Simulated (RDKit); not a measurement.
# One shape, several levels: C2N2 (bisisocyanide)

Wanted: a comparison of 3 runs (MMFF94, UFF, extended Hückel) of C2N2 (bisisocyanide). The job is set up through a Python script.

Program for the calculation: RDKit 2026.09.1.

### 1 The molecule

C2N2: 4 atoms, total charge 0, spin state singlet. SMILES: `[C-]#[N+][N+]#[C-]`. The coordinates come from a PBE0-D4/def2-TZVP relaxation.

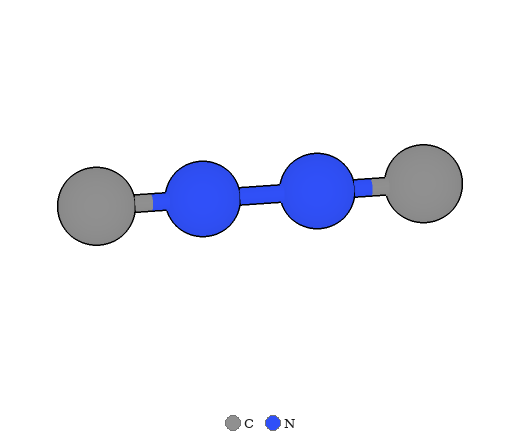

Viewed from a chosen angle; carbon grey, nitrogen blue.

### 2 The energy at MMFF94 (run 1)

mol.xyz

```xyz
4

C     -0.612040     1.680100     0.265350
N     -0.214170     0.587980     0.092870
N      0.214200    -0.587980    -0.092860
C      0.612010    -1.680110    -0.265370
```

run.py

```python
import json
import numpy as np
from rdkit import Chem
from rdkit.Chem import AllChem
from rdkit.Chem import rdDetermineBonds

molecule = Chem.MolFromXYZFile("mol.xyz")
rdDetermineBonds.DetermineBonds(molecule, charge=0)
print("perceived SMILES:", Chem.MolToSmiles(Chem.RemoveHs(molecule)))
symbols = [a.GetSymbol() for a in molecule.GetAtoms()]
start = molecule.GetConformer().GetPositions().copy()

props = AllChem.MMFFGetMoleculeProperties(molecule, mmffVariant="MMFF94")
ff = AllChem.MMFFGetMoleculeForceField(molecule, props)
e = ff.CalcEnergy()
g = np.array(ff.CalcGrad()).reshape(-1, 3)
print(f"MMFF94 energy {e:.5f} kcal/mol, gradient norm {np.linalg.norm(g):.4f} kcal/mol/angstrom")
print("atom  type  charge   gradient")
for i, a in enumerate(symbols):
    print(f"{a:<2}{i + 1:<3} {props.GetMMFFAtomType(i):4d} {props.GetMMFFPartialCharge(i):8.4f}  " + " ".join(f"{c:9.4f}" for c in g[i]))
names = ["Bond", "Angle", "StretchBend", "Oop", "Torsion", "VdW", "Ele"]
terms = []
for name in names:
    for other in names:
        getattr(props, f"SetMMFF{other}Term")(other == name)
    terms.append(AllChem.MMFFGetMoleculeForceField(molecule, props).CalcEnergy())
    print(f"{name:<12} {terms[-1]:11.5f} kcal/mol")
json.dump(dict(symbols=symbols, start=start.tolist(), energy=e, gradient=g.tolist(), charges_other=[props.GetMMFFPartialCharge(i) for i in range(len(symbols))], atom_types=[str(props.GetMMFFAtomType(i)) for i in range(len(symbols))], energy_term_names=names, energy_terms=terms), open("results.json", "w"))
```

Started as:

```
python run.py
```

Output:

```text
perceived SMILES: [C-]#[N+][N+]#[C-]
MMFF94 energy 20.88790 kcal/mol, gradient norm 209.1097 kcal/mol/angstrom
atom  type  charge   gradient
C 1     60  -0.3700    -2.3416    6.4215    1.0137
N 2     61   0.3700    50.0118 -137.2831  -21.6824
N 3     61   0.3700   -50.0033  137.2705   21.6822
C 4     60  -0.3700     2.3332   -6.4090   -1.0134
Bond            11.20319 kcal/mol
Angle            0.00000 kcal/mol
StretchBend      0.00000 kcal/mol
Oop              0.00000 kcal/mol
Torsion          0.00000 kcal/mol
VdW              0.38269 kcal/mol
Ele              9.30202 kcal/mol
```

Wall time 0.24 s (1 thread of Intel Xeon Platinum 8259CL at 2.50GHz (Skylake/Cascade Lake), shared host).

### 3 The energy at UFF (run 2)

mol.xyz is that of step 2.

run.py

```python
# UFF energy with RDKit
import json
import numpy as np
from rdkit import Chem
from rdkit.Chem import AllChem
from rdkit.Chem import rdDetermineBonds

mol = Chem.MolFromXYZFile("mol.xyz")
rdDetermineBonds.DetermineBonds(mol, charge=0)
print("perceived SMILES:", Chem.MolToSmiles(Chem.RemoveHs(mol)))
symbols = [a.GetSymbol() for a in mol.GetAtoms()]
start = mol.GetConformer().GetPositions().copy()

ff = AllChem.UFFGetMoleculeForceField(mol)
e = ff.CalcEnergy()
g = np.array(ff.CalcGrad()).reshape(-1, 3)
print(f"UFF energy {e:.5f} kcal/mol, gradient norm {np.linalg.norm(g):.4f} kcal/mol/angstrom")
json.dump(dict(symbols=symbols, start=start.tolist(), energy=e, gradient=g.tolist()), open("results.json", "w"))
```

Started as:

```
python run.py
```

Output:

```text
perceived SMILES: [C-]#[N+][N+]#[C-]
UFF energy 2.66514 kcal/mol, gradient norm 186.1657 kcal/mol/angstrom
```

Wall time 0.22 s (1 thread of Intel Xeon Platinum 8259CL at 2.50GHz (Skylake/Cascade Lake), shared host).

### 4 Energy and one-electron properties at extended Hückel (run 3)

mol.xyz is that of step 3.

ff.py

```python
import json
import numpy as np
from rdkit import Chem
from rdkit.Chem import AllChem
from rdkit.Chem import rdDetermineBonds
from rdkit.Chem import rdEHTTools

molecule = Chem.MolFromXYZFile("mol.xyz")
symbols = [a.GetSymbol() for a in molecule.GetAtoms()]
start = molecule.GetConformer().GetPositions().copy()

ok, res = rdEHTTools.RunMol(molecule, keepOverlapAndHamiltonianMatrices=True)
if not ok:
    raise RuntimeError("the extended Hueckel run failed")
eps = np.array(res.GetOrbitalEnergies())
nel = res.numElectrons
homo = (nel + 1) // 2 - 1
print(f"{res.numOrbitals} orbitals, {nel} valence electrons, sum of one-electron energies {res.totalEnergy:.4f} eV")
for i in range(max(0, homo - 8), min(len(eps), homo + 4)):
    print(f"{i + 1:4d} {eps[i]:10.4f} eV", "(HOMO)" if i == homo else "(LUMO)" if i == homo + 1 else "")
q = np.array(res.GetAtomicCharges())
print("Mulliken charges:", " ".join(f"{a}{i + 1}={c:+.3f}" for i, (a, c) in enumerate(zip(symbols, q))))
op = res.GetReducedOverlapPopulationMatrix()
pairs = [(k, i, op[i * (i + 1) // 2 + k]) for i in range(len(symbols)) for k in range(i) if abs(op[i * (i + 1) // 2 + k]) > 0.1]
print("reduced overlap populations above 0.1")
for k, i, p in pairs:
    print(f"  {symbols[k]}{k + 1}-{symbols[i]}{i + 1} {p:7.3f}")
json.dump(dict(symbols=symbols, start=start.tolist(), energy=res.totalEnergy * 23.060548, homo=eps[homo], lumo=eps[homo + 1] if homo + 1 < len(eps) else None, orbital_energies=eps.round(4).tolist(), charges_mulliken=q.tolist(), bond_orders=[[k + 1, i + 1, round(p, 4)] for k, i, p in pairs], nel=nel), open("results.json", "w"))
```

Started as:

```
python ff.py
```

Output:

```text
16 orbitals, 18 valence electrons, sum of one-electron energies -336.4375 eV
   1   -32.6596 eV
   2   -27.4465 eV
   3   -20.8537 eV
   4   -15.7411 eV
   5   -15.7411 eV
   6   -15.2257 eV
   7   -13.6105 eV
   8   -13.6105 eV
   9   -13.3302 eV (HOMO)
  10    -9.2771 eV (LUMO)
  11    -9.2771 eV
  12    -6.5440 eV
Mulliken charges: C1=-0.285 N2=+0.285 N3=+0.285 C4=-0.285
reduced overlap populations above 0.1
  C1-N2   1.660
  N2-N3   0.861
  N3-C4   1.660
```

Run time: 0.24 s. Hardware: 1 thread of Intel Xeon Platinum 8259CL at 2.50GHz (Skylake/Cascade Lake), shared host.

Atomic charges (e):

| atom | Mulliken |
| --- | --- |
| C1 | -0.285 |
| N2 | +0.285 |
| N3 | +0.285 |
| C4 | -0.285 |

### 5 Overview of the runs

| run | level | task | energy (Eh) | largest force (eV/Å) | wall time |
| --- | --- | --- | --- | --- | --- |
| 1 | MMFF94 | energy | 0.033287 | 6.405 | 0.24 s |
| 2 | UFF | energy | 0.004247 | 5.477 | 0.22 s |
| 3 | extended Hückel | properties | -12.363849 | – | 0.24 s |

### 6 Outcome

| quantity | value |
| --- | --- |
| run 3: sum of orbital energies | -12.36385 Eh |
| run 3: HOMO energy | -13.33 eV |
| run 3: LUMO energy | -9.28 eV |
| run 3: HOMO–LUMO gap | 4.05 eV |

Force-field and semi-empirical energies have zeros of their own, so their totals don't compare. All runs together took 0.7 s, the longest 0.24 s.
